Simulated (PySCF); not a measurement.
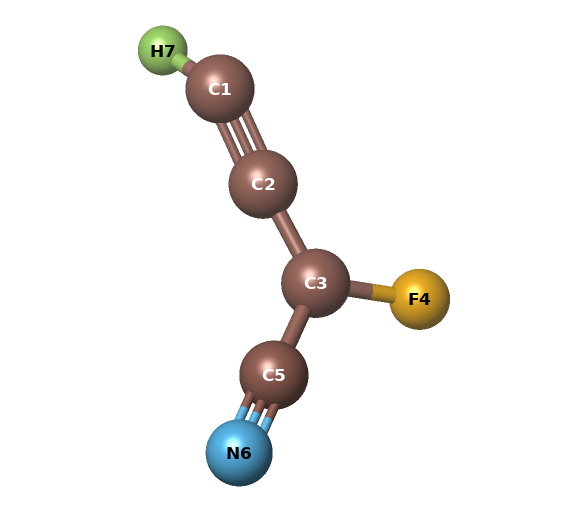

The species has charge −1 and is a spin singlet. The geometry was computed by an optimisation with PBE0-D3(BJ)/def2-SVP. No frequency run is at hand to confirm it as a minimum. Properties computed with B3LYP/pcJ-1 indirect spin-spin coupling, non-relativistic, gas phase (PySCF 2.14.0). Isotopes: 13C, 19F, 1H, 15N.

Give the spin–spin coupling constants of these pairs, with the number of bonds between them: C1/C2, C1/H7, C3/C5, C3/F4, C1/C3, C2/H7, C2/C5, C2/F4, F4/C5, C1/C5, C2/N6, C3/H7, F4/N6.

```tsv
pair	bonds apart	J (Hz)
C1, C2	1	125.5
C1, H7	1	175.9
C3, C5	1	133.8
C3, F4	1	−207.3
C1, C3	2	13.1
C2, H7	2	20.4
C2, C5	2	15.0
C2, F4	2	19.1
F4, C5	2	46.5
C1, C5	3	−2.1
C2, N6	3	−0.7
C3, H7	3	5.3
F4, N6	3	−14.0
```

Density functionals are unreliable for couplings to fluorine, so those rows may be far off.

Time and hardware: the B3LYP/pcJ-1 indirect spin-spin coupling run behind this (7 atoms in its input) took 20 s of wall time on one thread (processor not recorded).
